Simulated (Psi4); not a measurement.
**B3LYP/may-cc-pVTZ (density fitting, sweep point 7) run of C2H6S (ethanethiol)**

Aim: the vertical ionisation energy of C2H6S (ethanethiol) at B3LYP/may-cc-pVTZ (density fitting, sweep point 7), from 2 runs. Input form: a Python script.

Program for the calculation: Psi4 1.11.

**1. The structure to begin with**

The species is C2H6S (9 atoms), meant as a singlet with charge 0. As SMILES, `CCS`. The coordinates come from a PBE0-D4/def2-TZVP relaxation. This is one conformer, not always the lowest.

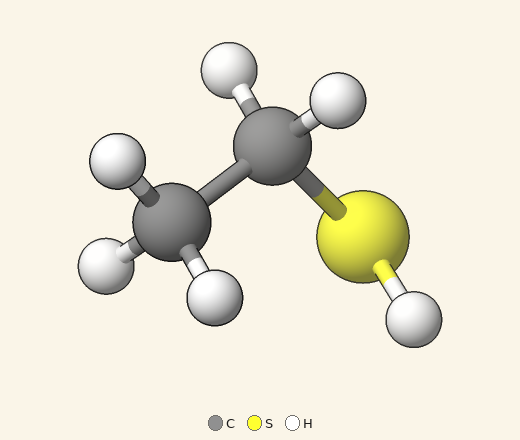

The structure, seen from a chosen angle (carbon grey, sulfur yellow, hydrogen white).

**2. A single-point energy at B3LYP/may-cc-pVTZ (density fitting, sweep point 7)**

Input file c2h6s.py:

```python
import psi4

psi4.set_memory('1600 MB')
psi4.set_num_threads(1)
psi4.set_output_file('psi4.out', False)

molecule = psi4.geometry("""
C     -0.681060     0.352580    -0.582130
C      0.639520    -0.221900    -0.114960
S      0.539160    -1.132170     1.449440
H     -1.434960    -0.430450    -0.679020
H     -0.564240     0.844440    -1.552390
H     -1.058220     1.094540     0.125580
H      1.015160    -0.960450    -0.827390
H      1.403980     0.552440    -0.028340
H      0.140660    -0.099050     2.209210
symmetry c1
""")

psi4.set_options({
    'basis': 'may-cc-pVTZ',
    'puream': True,
    'scf_type': 'df',
    'dft_radial_points': 99,
    'dft_spherical_points': 590,
})

e = psi4.energy('b3lyp')
print('E =', round(e, 9))
```

Started as:

```sh
python c2h6s.py
```

psi4.out:

```text
[...]
  Running in c1 symmetry.
[...]
  Nuclear repulsion =  107.631681041256968
[...]
  Multiplicity = 1
[...]
  Nalpha       = 17
  Nbeta        = 17
[...]
    Number of basis functions: 190
[...]
   @DF-RKS iter   1:  -477.67590527946282   -5.59772e-02   4.77954e-03 ADIIS/DIIS
[...]
   @DF-RKS iter   8:  -478.08580419428660   -2.70717e-07   8.92017e-07 DIIS
[...]
    Orbital Energies [Eh]
    ---------------------
    Doubly Occupied:
       1A    -88.884234     2A    -10.209725     3A    -10.175113
       4A     -7.936488     5A     -5.900987     6A     -5.897513
       7A     -5.891586     8A     -0.808236     9A     -0.708081
      10A     -0.610606    11A     -0.474980    12A     -0.439938
      13A     -0.414334    14A     -0.381891    15A     -0.361206
      16A     -0.327127    17A     -0.242000
[...]
  @DF-RKS Final Energy:  -478.08580419428660
   => Energetics <=
    Nuclear Repulsion Energy =            107.6316810412569680
    One-Electron Energy =                -869.7644858806645516
    Two-Electron Energy =                 315.3469701679057380
    DFT Exchange-Correlation Energy =     -31.2999695227848029
    Empirical Dispersion Energy =           0.0000000000000000
    VV10 Nonlocal Energy =                  0.0000000000000000
    Total Energy =                       -478.0858041942865952
[...]
 Multipole Moments:
 ------------------------------------------------------------------------------------
     Multipole            Electronic (a.u.)      Nuclear  (a.u.)        Total (a.u.)
 ------------------------------------------------------------------------------------
 L = 1.  Multiply by 2.5417464519 to convert [e a0] to [Debye]
 Dipole X            :          1.8519392           -1.9318970           -0.0799578
 Dipole Y            :         -3.4399084            3.9724751            0.5325666
 Dipole Z            :          3.6651480           -4.0584054           -0.3932574
 Magnitude           :                                                    0.6668372
[...]
```

The script printed:

```text
E = -478.085804194
```

It took 50 s on 1 thread of Intel Xeon at 2.70GHz, shared host; peak memory 1.3 GiB.

**3. The doublet cation, same level**

Input file calc.py:

```python
import psi4

psi4.set_memory(1600000000)
psi4.set_num_threads(1)
psi4.set_output_file('output.dat', False)

molecule = psi4.geometry("""
1 2
C     -0.681060     0.352580    -0.582130
C      0.639520    -0.221900    -0.114960
S      0.539160    -1.132170     1.449440
H     -1.434960    -0.430450    -0.679020
H     -0.564240     0.844440    -1.552390
H     -1.058220     1.094540     0.125580
H      1.015160    -0.960450    -0.827390
H      1.403980     0.552440    -0.028340
H      0.140660    -0.099050     2.209210
units angstrom
symmetry c1
""")

psi4.set_options({
    'basis': 'may-cc-pVTZ',
    'reference': 'uks',
    'puream': True,
    'scf_type': 'df',
    'dft_radial_points': 99,
    'dft_spherical_points': 590,
    'maxiter': 100,
})

e_tot = psi4.energy("b3lyp", molecule=molecule)
print(f'total energy {e_tot:.8f} hartree = {e_tot * 27.211386:.5f} eV')
```

Started as:

```sh
python calc.py
```

output.dat:

```text
[...]
  Running in c1 symmetry.
[...]
  Nuclear repulsion =  107.631681041256968
[...]
  Multiplicity = 2
[...]
  Nalpha       = 17
  Nbeta        = 16
[...]
    Number of basis functions: 190
[...]
   @DF-UKS iter   1:  -477.36848395780652    2.51444e-01   4.58076e-03 ADIIS/DIIS
[...]
   @DF-UKS iter  10:  -477.74647694746864   -4.79766e-08   3.28816e-07 DIIS
[...]
   @S^2 Observed:                7.543510124E-01
[...]
    Orbital Energies [Eh]
    ---------------------
    Alpha Occupied:
       1A    -89.232844     2A    -10.446563     3A    -10.375867
       4A     -8.279641     5A     -6.248682     6A     -6.239744
       7A     -6.235928     8A     -1.084323     9A     -0.959824
      10A     -0.840062    11A     -0.719584    12A     -0.670487
      13A     -0.661481    14A     -0.615951    15A     -0.575131
      16A     -0.571576    17A     -0.559522
    Alpha Virtual:
      18A     -0.235110    19A     -0.200310    20A     -0.148585
      21A     -0.127120    22A     -0.124656    23A     -0.115780
      24A     -0.091231    25A     -0.080941    26A     -0.077066
[...]
  @DF-UKS Final Energy:  -477.74647694746864
   => Energetics <=
    Nuclear Repulsion Energy =            107.6316810412569680
    One-Electron Energy =                -860.6507944901027258
    Two-Electron Energy =                 306.3254239794833325
    DFT Exchange-Correlation Energy =     -31.0527874781062714
    Empirical Dispersion Energy =           0.0000000000000000
    VV10 Nonlocal Energy =                  0.0000000000000000
    Total Energy =                       -477.7464769474686364
[...]
 Multipole Moments:
 ------------------------------------------------------------------------------------
     Multipole            Electronic (a.u.)      Nuclear  (a.u.)        Total (a.u.)
 ------------------------------------------------------------------------------------
 L = 1.  Multiply by 2.5417464519 to convert [e a0] to [Debye]
 Dipole X            :          2.0944053           -1.9318970            0.1625083
 Dipole Y            :         -3.7372147            3.9724751            0.2352603
 Dipole Z            :          4.3411370           -4.0584054            0.2827317
 Magnitude           :                                                    0.4021114
[...]
```

On the terminal:

```text
total energy -477.74647695 hartree = -13000.14379 eV
```

Run time: 1.8 min. Hardware: 1 thread of Intel Xeon at 2.70GHz, shared host; peak memory 1.3 GiB.

**4. Outcome**

At B3LYP/may-cc-pVTZ (density fitting, sweep point 7):

| quantity | value |
| --- | --- |
| singlet C2H6S: total energy | -478.08580 Eh |
| singlet C2H6S: dipole moment | 1.69 D |
| singlet C2H6S: HOMO energy | -6.59 eV |
| singlet C2H6S: LUMO energy | -0.14 eV |
| singlet C2H6S: HOMO–LUMO gap | 6.44 eV |
| doublet cation: total energy | -477.74648 Eh |
| doublet cation: HOMO energy (highest over α and β) | -15.23 eV |
| doublet cation: LUMO energy (lowest over α and β) | -11.87 eV |
| doublet cation: ⟨S²⟩ | 0.754 |
| vertical ionisation energy (to the doublet cation) | 9.234 eV |

Removing an electron at fixed nuclei costs 9.23 eV (213 kcal/mol). −ε(HOMO) before ionisation, 6.59 eV, is 2.65 eV below this ionisation energy.
